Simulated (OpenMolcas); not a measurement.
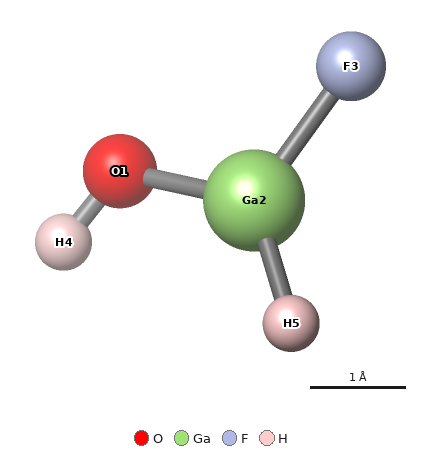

Figure 1. The structure (ball-and-stick view, seen at a tilt; atoms are numbered from 1 in the order of the input). Sticks mark near contacts. Bond lengths as drawn: F–Ga 1.75 Å, Ga–H 1.54 Å, Ga–O 1.77 Å and H–O 0.96 Å.

## Run report: GaH2OF (charge +1), single-point calculation (part 1 of 2)

- system: GaH2OF, charge +1, multiplicity 2
- method: HF/cc-pVDZ, UHF (OpenMolcas 26.06)

The geometry is that of the parent species in another charge or spin state. The geometry comes from this level: PBE0-D4/def2-TZVP.

### Input file
```
>>> EXPORT MOLCAS_PRINT=2
&GATEWAY
BasLib = $CurrDir
Coord = struct.xyz
Basis = cc-pVDZ
Group = NoSym
&SEWARD
&SCF
UHF
Charge = 1
Spin = 2
Thresholds = 1e-10 1e-07 1e-07 1e-05
PrOrbitals = 1 1
```

### File struct.xyz
```
5

O     -1.130400    -0.588700    -0.283800
Ga     0.383700     0.280500     0.015600
F      0.438300     1.777800    -0.881200
H     -1.210600    -1.420700     0.187200
H      1.569000    -0.122600     0.920900
```

Hardware: 1 thread of Arm Neoverse V1, 24 GiB of memory available, shared host.

Run as:
```bash
export MOLCAS_MEM=1860
pymolcas test.inp > test.log
```

### Log
```
--- Start Module: gateway ---

                                              &GATEWAY

                       available to each process: 1.9 GB of memory, 1 thread

 Basis Set     1 Label: O.CC-PVDZ
 Basis set is read from library:.
 basistype.tbl is not found

 Basis Set     2 Label: GA.CC-PVDZ
 Basis set is read from library:.
 basistype.tbl is not found

 Basis Set     3 Label: F.CC-PVDZ
 Basis set is read from library:.
 basistype.tbl is not found

 Basis Set     4 Label: H.CC-PVDZ
 Basis set is read from library:.
 basistype.tbl is not found

++    Symmetry information:
      ---------------------

                    Character Table for C1

                             E
                    a        1  x, y, xy, Rz, z, xz, Ry, yz, Rx, I
--

++    Basis set information:
      ----------------------

      Basis set label: O.CC-PVDZ.........

      Electronic valence basis set:
      ------------------
      Associated Effective Charge   8.000000 au
      Associated Actual Charge      8.000000 au
      Nuclear Model: Point charge

      Shell  nPrim  nBasis  Cartesian Spherical Contaminant
         s       9       3        X
         p       4       2        X
         d       1       1                 X

      Basis set label: GA.CC-PVDZ.........

      Electronic valence basis set:
      ------------------
      Associated Effective Charge  31.000000 au
      Associated Actual Charge     31.000000 au
      Nuclear Model: Point charge

      Shell  nPrim  nBasis  Cartesian Spherical Contaminant
         s      14       5        X
         p      11       4        X
         d       6       2                 X

      Basis set label: F.CC-PVDZ.........

      Electronic valence basis set:
      ------------------
      Associated Effective Charge   9.000000 au
      Associated Actual Charge      9.000000 au
      Nuclear Model: Point charge

      Shell  nPrim  nBasis  Cartesian Spherical Contaminant
         s       9       3        X
         p       4       2        X
         d       1       1                 X

      Basis set label: H.CC-PVDZ.........

      Electronic valence basis set:
      ------------------
      Associated Effective Charge   1.000000 au
      Associated Actual Charge      1.000000 au
      Nuclear Model: Point charge

      Shell  nPrim  nBasis  Cartesian Spherical Contaminant
         s       4       2        X
         p       1       1        X
--

++    Molecular structure info:
      -------------------------

                    ************************************************
                    **** Cartesian Coordinates / bohr, angstrom ****
                    ************************************************

     Center  Label                x              y              z                     x              y              z
        1      O1              -2.136146      -1.112482      -0.536304             -1.130400      -0.588700      -0.283800
        2      GA2              0.725088       0.530068       0.029480              0.383700       0.280500       0.015600
        3      F3               0.828267       3.359555      -1.665227              0.438300       1.777800      -0.881200
        4      H4              -2.287702      -2.684734       0.353757             -1.210600      -1.420700       0.187200
        5      H5               2.964980      -0.231680       1.740249              1.569000      -0.122600       0.920900

                    ***************************************
                    *    InterNuclear Distances / bohr    *
                    ***************************************

               1 O1            2 GA2           3 F3            4 H4            5 H5
    1 O1       0.000000
    2 GA2      3.347349        0.000000
    3 F3       5.482821        3.299799        0.000000
    4 H4       1.813051        4.417806        7.093588        0.000000
    5 H5       5.655086        2.919608        5.390712        5.960747        0.000000

                    *******************************************
                    *    InterNuclear Distances / angstrom    *
                    *******************************************

               1 O1            2 GA2           3 F3            4 H4            5 H5
    1 O1       0.000000
    2 GA2      1.771341        0.000000
    3 F3       2.901384        1.746178        0.000000
    4 H4       0.959425        2.337802        3.753765        0.000000
    5 H5       2.992543        1.544990        2.852642        3.154292        0.000000
--

            Nuclear Potential Energy            198.33910420 au

--- Stop Module: gateway /rc=_RC_ALL_IS_WELL_ ---

--- Start Module: seward ---

                                              &SEWARD

                       available to each process: 1.9 GB of memory, 1 thread

               SEWARD will generate:
                  Multipole Moment integrals up to order  2
                  Kinetic Energy integrals
                  Nuclear Attraction integrals (point charge)
                  One-Electron Hamiltonian integrals
                  Velocity integrals
                  Orbital angular momentum around (  0.3042   0.7517  -0.3405 )
                  Velocity quadrupole around (  0.3042   0.7517  -0.3405 )
                  Two-Electron Repulsion integrals

                   Integrals are discarded if absolute value <: 1.00E-14
                   Integral cutoff threshold is set to       <: 1.00E-16

            Nuclear Potential Energy            198.33910420 au

      Basis set specifications :
      Symmetry species         a
      Basis functions           65

--- Stop Module: seward /rc=_RC_ALL_IS_WELL_ ---
--- Module seward spent 1 second ---

--- Start Module: scf ---

                                                &SCF

                       available to each process: 1.9 GB of memory, 1 thread

++    Input section:
      --------------

      Header of the integral files:

      Cartesian coordinates in angstrom:
      -----------------------------------------------------
      No.  Label        X            Y            Z
      -----------------------------------------------------
       1   O1        -1.13040000  -0.58870000  -0.28380000
       2   GA2        0.38370000   0.28050000   0.01560000
       3   F3         0.43830000   1.77780000  -0.88120000
       4   H4        -1.21060000  -1.42070000   0.18720000
       5   H5         1.56900000  -0.12260000   0.92090000
      -----------------------------------------------------
      Nuclear repulsion energy =  198.33910420
--

++    Orbital specifications:
      -----------------------

      Symmetry species               1
                                     a
      Frozen orbitals                0
      Start temperature = 0.500
      End temperature   = 0.010
      Temperature Factor= 0.460
      Deleted orbitals               0
      Total number of orbitals      65
      Number of basis functions     65
--

      Molecular charge                           1.000

++    Optimization specifications:
      ----------------------------

      SCF Algorithm: Conventional USCF
      D(i)-D(i-1) density differences are used
      Number of density matrices in core                 5
      Maximum number of NDDO SCF iterations            400
      Maximum number of HF SCF iterations              400
      Threshold for SCF energy change             1.00E-10
      Threshold for density matrix                1.00E-07
      Threshold for Fock matrix                   1.00E-07
      Threshold for linear dependence             1.00E-09
      Threshold at which DIIS is turned on        1.50E-01
      Maximum depth in the DIIS procedure                5
      Maximum depth in the BFGS Hessian update          30
      Threshold at which QNR/C2DIIS is turned on  7.50E-02
      Threshold for Norm(delta) (QNR/C2DIIS)      1.00E-05
      All orbitals punched on: UHFORB
--

      Input vectors read from INPORB
      Orbital file label: *Guess orbitals

++ Convergence information
                               UHF SCF        iterations: Energy and convergence statistics

Iter     Tot. SCF        One-elec.       Two-elec.     Energy      Max Dij or  Max Fij      DNorm      TNorm      AccCon     Time
         Energy          Energy          Energy        Change      Delta Norm                                                in Sec.

 The total and one-electron energies are shifted by a value of      2000. a.u.

   1   -92.231497004 -1260.133257311   969.562656106   0.00E+00    1.68E-01*   1.28E+01*    1.24E+01   2.67E+02   None         0.
   2   -95.532959949 -1321.232409090  1027.360344940  -3.30E+00*   3.25E-01*   4.94E-01*    1.16E+01   2.74E+02   EDIIS        0.
   3   -94.105473492 -1295.514594530  1003.070016837   1.43E+00*   1.07E-01*   2.87E-01*    1.07E+01   2.71E+02   EDIIS        0.
   4   -98.045573480 -1309.713287003  1013.328609321  -3.94E+00*   4.13E-01*   1.61E-01*    7.55E+00   2.72E+02   EDIIS        0.
   5   -98.003782081 -1307.571343789  1011.228457507   4.18E-02*   1.05E-01*   1.24E-01*    3.13E+00   2.72E+02   EDIIS        0.
   6   -98.231589826 -1309.577720483  1013.007026456  -2.28E-01*   9.91E-02*   5.88E-02*    8.83E-01   2.72E+02   EDIIS        0.
   7   -98.281676570 -1309.631740074  1013.010959303  -5.01E-02*   3.76E-01*   1.18E-01*    1.06E+00   2.72E+02   EDIIS        0.
   8   -98.297332493 -1309.348568469  1012.712131775  -1.57E-02*   7.61E-02*   7.91E-02*    1.12E+00   2.72E+02   EDIIS        0.
   9   -98.312714834 -1309.734733668  1013.082914633  -1.54E-02*   2.31E-01*   4.30E-02*    5.72E-01   2.72E+02   EDIIS        0.
  10   -98.319341192 -1309.554773411  1012.896328017  -6.63E-03*   5.34E-02*   5.29E-02*    5.65E-01   2.72E+02   EDIIS        0.

       Fermi aufbau procedure completed!
      nOcc(alpha)=   25
      nOcc(beta) =   24
```

Timing: the OpenMolcas run behind this (5 atoms in its input) needed 6.3 s of wall time on one thread of Arm Neoverse V1. The machine was shared, so the time is rough.
